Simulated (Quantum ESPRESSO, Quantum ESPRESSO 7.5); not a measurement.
# 1T-BiTeI, 2 layers, AA stacking, stepped through the field along the normal

Wanted: a table for 1T-BiTeI, 2 layers, AA stacking against the field along the normal, and what can be fitted to it.

Calculated with Quantum ESPRESSO 7.5; plane-wave DFT, PBE, GBRV ultrasoft pseudopotentials (geometry by pw.x at PBE-D3(BJ), GBRV ultrasoft).

## Step 1: The structure

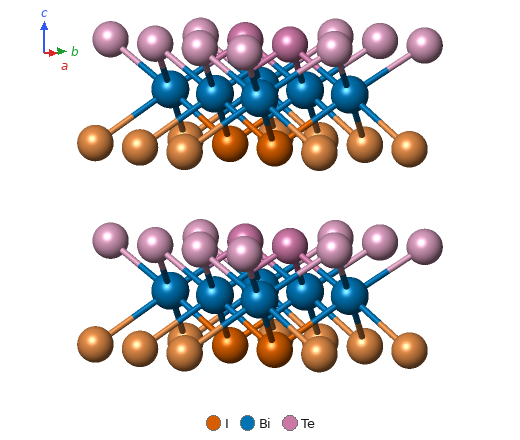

The cell as given, from the side, with the c axis up (iodine orange, bismuth blue, tellurium pink). 2×1×1 cells are drawn. Some periodic images of atoms are drawn too.

The cell holds 6 atoms: 2 I, 2 Bi and 2 Te. Cell: a = 4.377 Å, b = 4.377 Å, c = 26.651 Å, α = 90.0°, β = 90.0°, γ = 120.0°. It derives from BiTeI. Vacuum lies along c.

Set-up: Cell and atoms are relaxed without a field with a D3(BJ) correction and then held. Sawtooth field with dipole correction, 17 Å of vacuum in the starting cell, Fermi-Dirac smearing of 0.002 Ry; bands along a path at each field.

Members -0.05, 0.1, -0.1, 0.2, -0.2, 0.3 and -0.3 took the same steps and show in the table alone.

This sheet is a model structure: its symmetry is held, and its stability is not tested here.

## Step 2: Relaxing cell and ions of the reference

What the set-up leaves free in this member is relaxed.

Input file ref.relax.in:

```
&control
  prefix = 'ref.relax'
  outdir = './out'
  pseudo_dir = './pseudo'
  nstep = 80
  forc_conv_thr = 0.0004
  calculation = 'vc-relax'
  etot_conv_thr = 1e-06
/
&system
  ibrav = 0
  nat = 6
  ntyp = 3
  ecutwfc = 50
  ecutrho = 250
  vdw_corr = 'grimme-d3'
  dftd3_version = 4
  occupations = 'smearing'
  smearing = 'fd'
  degauss = 0.004
/
&electrons
  conv_thr = 1e-09
  mixing_beta = 0.4
  electron_maxstep = 120
  mixing_mode = 'plain'
/
&ions
/
&cell
  cell_dofree = '2Dxy'
  press_conv_thr = 0.3
/
ATOMIC_SPECIES
  I   126.9045  i_pbe_v1.uspp.F.UPF
  Bi  208.9804  bi_pbe_v1.uspp.F.UPF
  Te  127.6000  te_pbe_v1.uspp.F.UPF
CELL_PARAMETERS angstrom
  4.37725000000000 0.00000000000000 0.00000000000000
  -2.18862500000000 3.79080969871543 0.00000000000000
  0.00000000000000 0.00000000000000 26.65129627712578
ATOMIC_POSITIONS crystal
  I   0.666666666700 0.333333333300 0.318933830145
  Bi  0.000000000000 0.000000000000 0.382160119667
  Te  0.333333333300 0.666666666700 0.439965396679
  I   0.666666666700 0.333333333300 0.560034603321
  Bi  0.000000000000 0.000000000000 0.623260892843
  Te  0.333333333300 0.666666666700 0.681066169855
K_POINTS automatic
  6 6 1 0 0 0
```

Launch:

```bash
OMP_NUM_THREADS=1 mpirun -n 4 pw.x -nk 2 -in ref.relax.in > ref.relax.out
```

The program printed:

```text
Program PWSCF v.7.5 starts
[citation notice left out]

     Parallel version (MPI & OpenMP), running on       4 processor cores
     Number of MPI processes:                 4
     Threads/MPI process:                     1

     MPI processes distributed on     1 nodes
[...]
Current dimensions of program PWSCF are:
     Max number of different atomic species (ntypx) = 10
     Max number of k-points (npk) =  40000
     Max angular momentum in pseudopotentials (lmaxx) =  4
     Message from routine setup:
     using ibrav=0 with symmetry is DISCOURAGED, use correct ibrav instead

     K-points division:     npool     =       2
     R & G space division:  proc/nbgrp/npool/nimage =       2
     Subspace diagonalization in iterative solution of the eigenvalue problem:
     a serial algorithm will be used

     Parallelization info
     --------------------
     sticks:   dense  smooth     PW     G-vecs:    dense   smooth      PW
     Min         581     477    132                99505    71384   10890
     Max         584     478    133                99516    71385   10891
     Sum        1165     955    265               199021   142769   21781

     Using Slab Decomposition

     bravais-lattice index     =            0
     lattice parameter (alat)  =       8.2718  a.u.
     unit-cell volume          =    2984.3398 (a.u.)^3
     number of atoms/cell      =            6
     number of atomic types    =            3
     number of electrons       =        56.00
     number of Kohn-Sham states=           34
     kinetic-energy cutoff     =      50.0000  Ry
     charge density cutoff     =     250.0000  Ry
     scf convergence threshold =      1.0E-09
     mixing beta               =       0.4000
     number of iterations used =            8  plain     mixing
     energy convergence thresh.=      1.0E-06
     force convergence thresh. =      4.0E-04
     press convergence thresh. =      3.0E-01
     Exchange-correlation= SLA  PW   PBE  PBE
                           (   1   4   3   4   0   0   0)
     nstep                     =           80

     celldm(1)=   8.271804  celldm(2)=   0.000000  celldm(3)=   0.000000
     celldm(4)=   0.000000  celldm(5)=   0.000000  celldm(6)=   0.000000

     crystal axes: (cart. coord. in units of alat)
               a(1) = (   1.000000   0.000000   0.000000 )
               a(2) = (  -0.500000   0.866025   0.000000 )
               a(3) = (   0.000000   0.000000   6.088594 )

     reciprocal axes: (cart. coord. in units 2 pi/alat)
               b(1) = (  1.000000  0.577350 -0.000000 )
               b(2) = (  0.000000  1.154701  0.000000 )
               b(3) = (  0.000000 -0.000000  0.164242 )

     PseudoPot. # 1 for I  read from file:
     ./pseudo/i_pbe_v1.uspp.F.UPF
     Pseudo is Ultrasoft + core correction, Zval =  7.0
     Generated by new atomic code, or converted to UPF format
     Using radial grid of  893 points,  6 beta functions with:
                l(1) =   0
                l(2) =   0
                l(3) =   1
                l(4) =   1
                l(5) =   2
                l(6) =   2
     Q(r) pseudized with  8 coefficients,  rinner =    1.500   1.500   1.500
                                                       1.500   1.500

     PseudoPot. # 2 for Bi read from file:
     ./pseudo/bi_pbe_v1.uspp.F.UPF
     Pseudo is Ultrasoft + core correction, Zval = 15.0
     Generated by new atomic code, or converted to UPF format
     Using radial grid of  899 points,  6 beta functions with:
                l(1) =   0
                l(2) =   0
                l(3) =   1
                l(4) =   1
                l(5) =   2
                l(6) =   2
     Q(r) pseudized with  6 coefficients,  rinner =    1.000   1.000   1.000
                                                       1.000   1.000

     PseudoPot. # 3 for Te read from file:
     ./pseudo/te_pbe_v1.uspp.F.UPF
     Pseudo is Ultrasoft + core correction, Zval =  6.0
     Generated by new atomic code, or converted to UPF format
     Using radial grid of  891 points,  5 beta functions with:
                l(1) =   0
                l(2) =   0
                l(3) =   1
                l(4) =   1
                l(5) =   2
     Q(r) pseudized with  6 coefficients,  rinner =    1.800   1.800   1.800
                                                       1.800   1.800

     atomic species   valence    mass     pseudopotential
     I                 7.00   126.90450     I ( 1.00)
     Bi               15.00   208.98040     Bi( 1.00)
     Te                6.00   127.60000     Te( 1.00)

      6 Sym. Ops. (no inversion) found

   Cartesian axes

     site n.     atom                  positions (alat units)
         1        I      tau(   1) = (   0.5000000   0.2886751   1.9418585  )
         2        Bi     tau(   2) = (   0.0000000   0.0000000   2.3268177  )
         3        Te     tau(   3) = (  -0.0000000   0.5773503   2.6787705  )
         4        I      tau(   4) = (   0.5000000   0.2886751   3.4098231  )
         5        Bi     tau(   5) = (   0.0000000   0.0000000   3.7947823  )
         6        Te     tau(   6) = (  -0.0000000   0.5773503   4.1467351  )

     --------------------------------------------
     DFT-D3 Dispersion Correction (3-body terms):
     --------------------------------------------
       Reference C6 values for interpolation:

         atom   Coordination number   C6
         Te         0.000           851.07
         Te         0.981           850.20
         Te         1.964           837.16
         I          0.000           703.93
         I          0.997           717.00
         Bi         0.000          1235.06
         Bi         0.982          1188.09
         Bi         1.966          1132.10
         Bi         2.950          1067.76

       Values used:

         atom   Coordination number  R0_AB[au]  C6      C8
         I          3.296            3.532    717.00  65856.01
         Bi         6.056            3.890   1067.76 147315.96
         Te         3.329            3.676    837.16  84978.06
         I          3.512            3.532    717.00  65856.01
         Bi         6.049            3.890   1067.76 147315.96
         Te         3.120            3.676    837.16  84978.06

         Molecular C6 ( Ry / a.u.^6 ) =     31222.97

     number of k points=     7  Fermi-Dirac smearing, width (Ry)=  0.0040
                       cart. coord. in units 2pi/alat
        k(    1) = (   0.0000000   0.0000000   0.0000000), wk =   0.0555556
        k(    2) = (   0.0000000   0.1924501   0.0000000), wk =   0.3333333
[...]
atom    3 type  3   force =     0.00000000    0.00000000    0.03231732
     atom    4 type  1   force =     0.00000000    0.00000000   -0.04413547
     atom    5 type  2   force =     0.00000000    0.00000000    0.01207817
     atom    6 type  3   force =    -0.00000000   -0.00000000    0.03244013

     Total force =     0.080025     Total SCF correction =     0.000064

     Computing stress (Cartesian axis) and pressure

     negative rho (up, down):  8.679E-02 0.000E+00
          total   stress  (Ry/bohr**3)                   (kbar)     P=       16.92
   0.00009053   0.00000000  -0.00000000           13.32        0.00       -0.00
  -0.00000000   0.00009053  -0.00000000           -0.00       13.32       -0.00
   0.00000000   0.00000000   0.00016400            0.00        0.00       24.13

     Energy error            =      1.6E-02 Ry
     Gradient error          =      4.5E-02 Ry/Bohr
     Cell gradient error     =      1.3E+01 kbar

     number of scf cycles    =   3
     number of bfgs steps    =   2

     enthalpy           old  =    -555.1016341438 Ry
     enthalpy           new  =    -555.1180245372 Ry

     CASE: enthalpy          _new < enthalpy          _old

     new trust radius        =       0.1204293540 bohr
     new conv_thr            =       0.0000000010 Ry

     new unit-cell volume =   3079.39945 a.u.^3 (   456.31992 Ang^3 )
     density =      3.37322 g/cm^3

CELL_PARAMETERS (angstrom)
   4.446417402  -0.000000000   0.000000000
  -2.223208701   3.850710426   0.000000000
   0.000000000   0.000000000  26.651296277

ATOMIC_POSITIONS (crystal)
I                0.6666666667        0.3333333333        0.3134992941
Bi              -0.0000000000       -0.0000000000        0.3837245784
Te               0.3333333333        0.6666666667        0.4438562061
I                0.6666666667        0.3333333333        0.5546874920
Bi               0.0000000000        0.0000000000        0.6247172635
Te               0.3333333333        0.6666666667        0.6849361784

[...]
NEW-OLD atomic charge density approx. for the potential
     New effective cutoffs (rho, wfc):  249.33   49.89

     Check: negative core charge=   -0.000002

     negative rho (up, down):  8.685E-02 0.000E+00

     total cpu time spent up to now is      139.3 secs

     per-process dynamical memory:   119.5 Mb

[...]
!    total energy              =    -555.13376558 Ry
[...]
Total force =     0.046891     Total SCF correction =     0.000056
[...]
number of bfgs steps    =   3
[...]
new trust radius        =       0.1512707531 bohr
[...]
!    total energy              =    -555.14144369 Ry
[...]
Total force =     0.011778     Total SCF correction =     0.000013
[...]
number of bfgs steps    =   4
[...]
new trust radius        =       0.0316641553 bohr
[...]
!    total energy              =    -555.14184668 Ry
[...]
Total force =     0.006623     Total SCF correction =     0.000012
[...]
number of bfgs steps    =   5
[...]
new trust radius        =       0.0333725704 bohr
[...]
!    total energy              =    -555.14226886 Ry
[...]
Total force =     0.004226     Total SCF correction =     0.000047
[...]
number of bfgs steps    =   6
[...]
new trust radius        =       0.0367098274 bohr
[...]
!    total energy              =    -555.14283912 Ry
[...]
Total force =     0.005760     Total SCF correction =     0.000037
[...]
number of bfgs steps    =   7
[...]
new trust radius        =       0.0550647412 bohr
[...]
!    total energy              =    -555.14368133 Ry
[...]
Total force =     0.009091     Total SCF correction =     0.000007
[...]
number of bfgs steps    =   8
[...]
new trust radius        =       0.0825971117 bohr
[...]
number of bfgs steps    =  18
[...]
new trust radius        =       0.1101771661 bohr
[...]
!    total energy              =    -555.14737238 Ry
[...]
Total force =     0.011164     Total SCF correction =     0.000044
[...]
number of bfgs steps    =  19
[...]
new trust radius        =       0.0589351917 bohr
[...]
Self-consistent Calculation

     iteration #  1     ecut=    50.00 Ry     beta= 0.40
     Davidson diagonalization with overlap
     ethr =  1.00E-06,  avg # of iterations =  8.0

     negative rho (up, down):  7.952E-02 0.000E+00

     total cpu time spent up to now is      948.3 secs

     total energy              =    -555.13980832 Ry
     estimated scf accuracy    <       0.01454573 Ry

[...]
iteration # 12     ecut=    50.00 Ry     beta= 0.40
[...]
negative rho (up, down):  7.948E-02 0.000E+00

[...]
End of self-consistent calculation

          k = 0.0000 0.0000 0.0000 ( 17849 PWs)   bands (ev):

   -22.6817 -22.6817 -22.6742 -22.6690 -22.6690 -22.3124 -22.3124 -22.3096
   -22.3028 -22.3028 -12.8314 -12.4426 -11.4859 -11.0497  -8.3019  -7.8860
    -2.2922  -1.4883  -1.2206  -1.2206  -0.8151  -0.8151  -0.7129  -0.5520
    -0.5520  -0.1774  -0.1774   0.1099   1.5503   1.9053   2.0986   2.0986
     2.4863   2.4863

          k =-0.0000 0.1938 0.0000 ( 17816 PWs)   bands (ev):

   -22.6831 -22.6780 -22.6723 -22.6709 -22.6693 -22.3143 -22.3091 -22.3074
   -22.3045 -22.3028 -12.6411 -12.2468 -11.3624 -10.9386  -8.4722  -8.0906
    -2.7056  -2.1353  -2.0383  -1.6224  -1.5650  -1.3468  -1.2328  -0.6428
    -0.6305  -0.2286  -0.2221   0.2015   1.8472   2.3562   2.4529   2.6813
     2.8526   3.1076

          k =-0.0000 0.3877 0.0000 ( 17832 PWs)   bands (ev):

   -22.6873 -22.6752 -22.6728 -22.6679 -22.6667 -22.3193 -22.3085 -22.3062
   -22.3013 -22.2990 -12.1727 -11.7588 -11.0506 -10.6678  -9.0346  -8.6895
    -3.6461  -3.2217  -2.7249  -2.1829  -2.1450  -1.8040  -1.5113  -1.0799
    -0.8704  -0.7113  -0.4034  -0.3240   2.0784   2.6430   2.8263   2.9796
     3.2932   3.7119

          k = 0.0000-0.5815 0.0000 ( 17834 PWs)   bands (ev):

   -22.6898 -22.6767 -22.6724 -22.6650 -22.6641 -22.3221 -22.3098 -22.3064
   -22.2987 -22.2955 -11.8690 -11.4333 -10.7915 -10.4458  -9.5199  -9.1804
    -4.0502  -3.5986  -2.8965  -2.4054  -2.2917  -2.0295  -1.7756  -1.2522
    -0.9812  -0.9533  -0.4994  -0.4222   2.0729   2.6723   2.7737   2.8924
     3.4070   3.7220

          k = 0.1679 0.2908 0.0000 ( 17843 PWs)   bands (ev):

   -22.6843 -22.6757 -22.6734 -22.6705 -22.6670 -22.3161 -22.3084 -22.3062
   -22.3049 -22.2997 -12.3071 -11.9001 -11.1393 -10.7421  -8.8519  -8.5030
    -3.1623  -3.0439  -2.6182  -2.5086  -2.0706  -1.6828  -1.3214  -1.2453
    -0.8774  -0.4801  -0.3326   0.0811   2.2736   2.5384   2.9046   2.9577
     3.4026   3.4884

          k = 0.1679 0.4846 0.0000 ( 17804 PWs)   bands (ev):

   -22.6861 -22.6750 -22.6743 -22.6682 -22.6643 -22.3187 -22.3085 -22.3072
   -22.3010 -22.2971 -11.8906 -11.4582 -10.7652 -10.4118  -9.5045  -9.1716
    -3.8064  -3.3631  -3.1963  -2.7361  -2.6404  -2.2449  -1.6841  -1.3233
    -1.0406  -0.7917  -0.5465  -0.2109   2.4700   2.7132   3.0092   3.2378
     3.4143   3.7799

[...]
the Fermi energy is     0.9275 ev

!    total energy              =    -555.14756957 Ry
     estimated scf accuracy    <          1.5E-10 Ry
     smearing contrib. (-TS)   =      -0.00000007 Ry
     internal energy E=F+TS    =    -55
[key lines of the parts left out:]
convergence has been achieved in  13 iterations
```

Run time: 22 min. Hardware: 4 MPI ranks of Arm Neoverse V1, shared host; peak memory 1.2 GiB; 89 min of CPU time.

Step by step (22 of 28):

```
step  energy less that of the first step (eV)  largest force (eV/Å)  volume (Å³)
   1                                   0.0000                1.8766       442.23
   2                                  -0.2700                1.5201       446.43
   4                                  -0.7071                0.6983       456.32
   5                                  -0.8116                0.2056       462.36
   6                                  -0.8171                0.1249       462.63
   7                                  -0.8228                0.0583       461.69
   9                                  -0.8420                0.1533       454.86
  10                                  -0.8540                0.1954       448.10
  11                                  -0.8608                0.1907       441.79
  13                                  -0.8650                0.0880       439.95
  14                                  -0.8666                0.1143       440.08
  15                                  -0.8686                0.1546       440.14
  16                                  -0.8713                0.1888       440.06
  18                                  -0.8803                0.2300       439.11
  19                                  -0.8868                0.2102       437.98
  20                                  -0.8923                0.1521       436.58
  22                                  -0.8960                0.0364       435.73
  23                                  -0.8961                0.0238       435.84
  24                                  -0.8962                0.0190       435.90
  25                                  -0.8962                0.0146       435.91
  27                                  -0.8963                0.0019       435.88
  28                                  -0.8962                0.0020       435.88
```

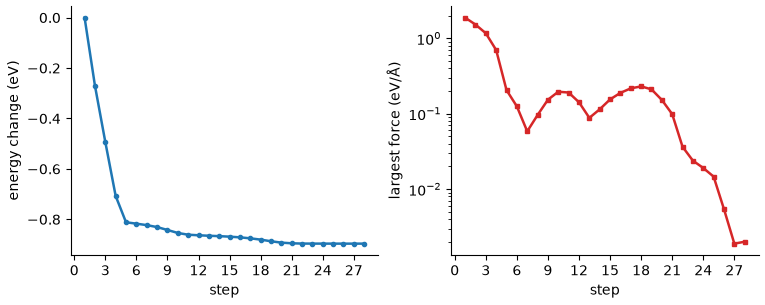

Energy and largest force along the relaxation.

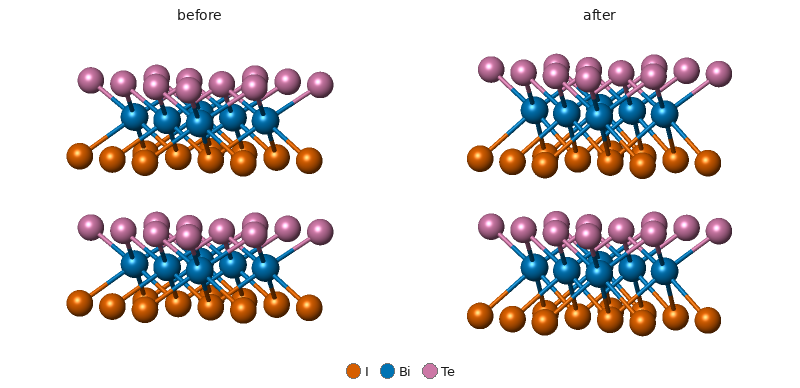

The structure before and after the relaxation, drawn at the same scale.

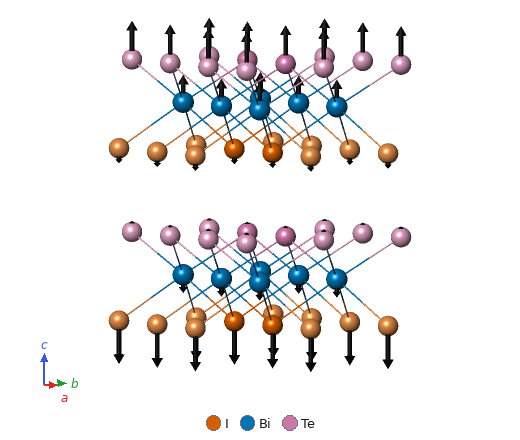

Displacements in the relaxation, exaggerated, measured against the changing cell; the longest in the cell stands for 0.55 Å. 2×1×1 cells are drawn. Some periodic images of atoms are drawn too.

```
cell as run  before  after  change
      a (Å)   4.377  4.346  -0.7 %
      b (Å)   4.377  4.346  -0.7 %
```

The atoms that moved most (Å, along periodic axes as changes of fractional coordinates times the final cell, across vacuum about the mean position):

```
atom     dx     dy      dz  length
  I1  0.000  0.000  -0.551   0.551
 Te6  0.000  0.000   0.478   0.478
 Bi5  0.000  0.000   0.293   0.293
 Bi2  0.000  0.000  -0.150   0.150
  I4  0.000  0.000  -0.108   0.108
 Te3  0.000  0.000   0.037   0.037
```

 The last row is no step: it is a fresh SCF in the final cell with a new plane-wave basis, +0 meV from the row before.

Read from the output:

```
free energy  : -7553.1688 eV
Fermi energy : 0.9158 eV
```

(Continued in part 2 of 4.)

[Logs are printed without paths, hosts, clocks, repeated set-up lines and the standing remarks that a program may print on its own settings, such as how far it seeks lower states.]

[Hosts, paths, dates, database ids (printed as entryN), source tags and the programs' standing remarks are cut or masked in the printed files.]

[Maps of the electrostatic potential energy from the unnamed code leave out the sawtooth potential of an applied field or a dipole correction, so their vacuum need not be flat; planar profiles and work functions include it.]
